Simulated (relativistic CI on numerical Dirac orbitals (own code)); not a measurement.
**Relativistic CI calculation for Ag²⁺**

Ag²⁺. Computed at this level: Dirac-Coulomb-Breit CI, KLI orbitals optimised for each configuration, model QED (radiative potential, 1s self-energy scaled to tabulated hydrogen-like ionisation energies), valence Slater integrals scaled by 0.8, multiplet model of photoemission in the sudden approximation in a parametric crystal field (relativistic CI on numerical Dirac orbitals, in-house).

### Input
```
atom Ag  Z=47  charge=2  electrons=45
nucleus A=107  rms_radius_fm=4.5454
hamiltonian dirac-coulomb  breit=on  qed=on  c_scale=1
orbitals kli  potential=per-configuration
slater_scale 0.8
correlation none
mixing on
configurations
  [Kr] 4d9
  [Ar] 3d9 4s2 4p6 4d9
end
photoemission 3d T=300 lorentz=0.3 gauss=0.5
crystal_field Td 10Dq=-20550
```

The program writes its results to a structured record and prints no log; tables and figures of this report are taken from that record.

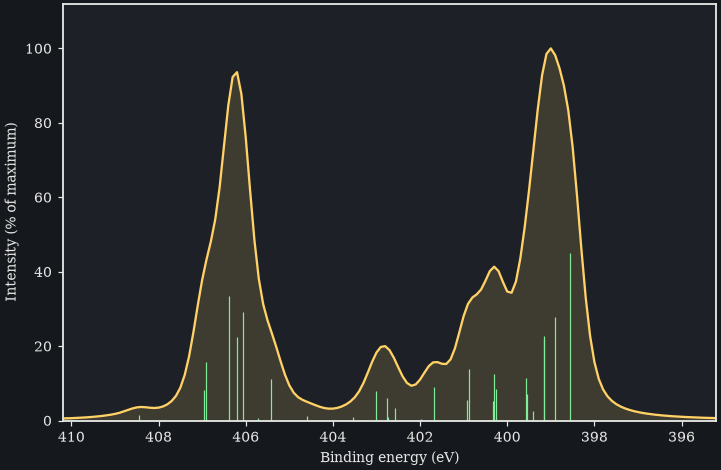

*3d photoemission of Ag²⁺, [Kr] 4d⁹, in a field of Td symmetry with 10Dq = −20,550 cm⁻¹. Sticks are the strongest transitions, on a scale of their own. Multiplet model: relativistic Dirac–Coulomb–Breit theory, one configuration a step, Slater integrals scaled by 0.8, 300 K, Voigt broadening (Lorentzian 0.3 eV, Gaussian 0.5 eV full widths), computed with a radial Dirac CI code.*

The main maxima lie at 399.0 eV (100), 400.3 eV (41), 402.8 eV (20) and 406.2 eV (94), heights in % of the largest; the centroid is at 402.2 eV. The ground state has S = 0.50.

### Results in brief

| quantity | value |
| --- | --- |
| outcome | converged |
| hardware | 1 CPU thread, shared host |

### Remarks

To bear in mind: free-ion energies without screening by ligands, so binding energies differ from solids by tens of eV.
